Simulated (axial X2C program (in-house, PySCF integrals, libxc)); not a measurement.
Relativistic diatomic calculation, with input and output: TiN⁻

System: TiN⁻, single determinant with Ω = 3 (not the lowest found). The distance is the PBE0 minimum at charge −1.
Method: expectation values, HF and Kohn-Sham, two-component X2C with atomic mean-field Coulomb and Gaunt terms, Ti dyall-acv3z, N dyall-av3z (cores contracted) (axial X2C program (in-house, PySCF integrals, libxc)).

### The input
```
{"zs": [22, 7], "q": -1, "bas": ["dyall-acv3z", "dyall-av3z"], "r0": 1.77, "levels": ["PBE0", "HF", "TPSSh", "BP86", "LDA"], "nst": 3}
```

The line is the task of a batch: nuclear charges, charge, bases, the levels to run, a first guess of the distance and further settings. This report covers the levels named above. The log is that of the reference distance, started from orbitals converged before.

Launched within a batch (the task file carries these settings):
```bash
python <driver script> task.json out
```

### The program's output
```
two-component X2C + atomic mean field  PBE0
basis functions 182  fitting functions 986  grid points 5074
iter        total energy     max residual
   1       -908.113906612     5.00e-05
   2       -908.113906620     3.46e-05
   3       -908.113906620     1.81e-05
   4       -908.113906626     7.90e-06
converged
one-electron -1354.88331464  Coulomb 444.26350878  exact exchange -12.01588039  xc functional -37.22303803  nuclear repulsion 51.93963702  atomic mean-field constant -0.19481937
```

### Expectation values by level of theory

| quantity | PBE0 | HF | TPSSh | BP86 | LDA |
| --- | --- | --- | --- | --- | --- |
| effective field for an electron dipole moment (GV/cm) | −0.436 | −0.774 | −0.421 | −0.384 | −0.376 |
| field gradient at the first nucleus (a.u.) | −0.732 | −0.531 | −0.869 | −1.05 | −1.12 |
| field gradient at the second nucleus (a.u.) | −0.160 | 0.393 | −0.151 | −0.194 | −0.218 |
| A∥/gI, first nucleus (MHz) | 144 | 20.1 | 145 | 183 | 200 |
| A∥/gI, second nucleus (MHz) | 0.480 | −57.5 | 2.05 | 5.80 | 5.96 |

Each column comes from one determinant with 2 or more unpaired spinors, which can mix states, in a basis with contracted cores. The levels disagree widely: the effective field runs from −0.774 to −0.376 GV/cm, A∥/gI at the first nucleus runs from 20.1 to 200 MHz, A∥/gI at the second nucleus runs from −57.5 to 5.96 MHz, the field gradient at the first nucleus runs from −1.12 to −0.531 a.u. and the field gradient at the second nucleus runs from −0.218 to 0.393 a.u. They may not all have settled in the same state, and these values aren't reliable properties of the molecule.

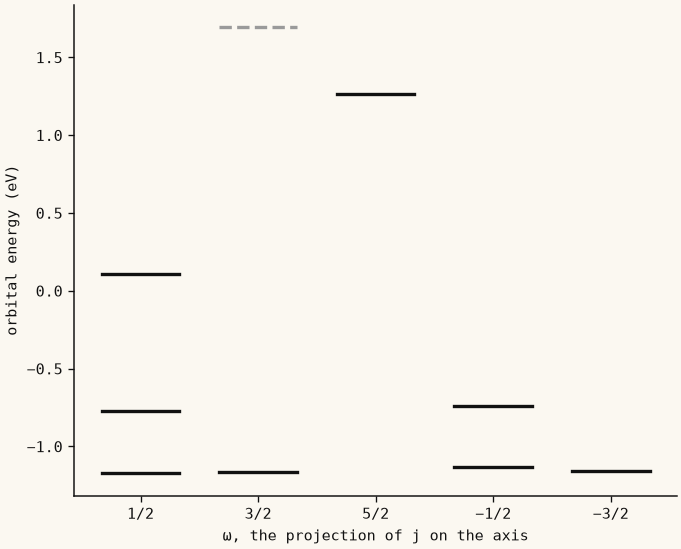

**Figure 1.** Orbital energies (PBE0) near the frontier at 1.57 Å, filled (solid) and empty (dashed). The highest filled spinor (5/2; 96 % Ti d, 2 % N d) lies at 1.26 eV, the lowest empty one (3/2; 98 % Ti p) at 1.69 eV. A filled level above zero is held only by the finite basis .

### Results in brief

- outcome: converged; the levels of theory disagree widely; a filled level lies above zero
- hardware: 1 thread of Arm Neoverse V1, 24 GiB of memory available, shared host
- wall time: 3.2 s
- peak memory: 0.34 GiB

### Remarks

The highest filled level (PBE0, up to 1.26 eV) lies above zero. That is common for anions, where the functional's self-interaction leaves the outer electrons unbound; only the finite basis holds them, so such levels depend on it.
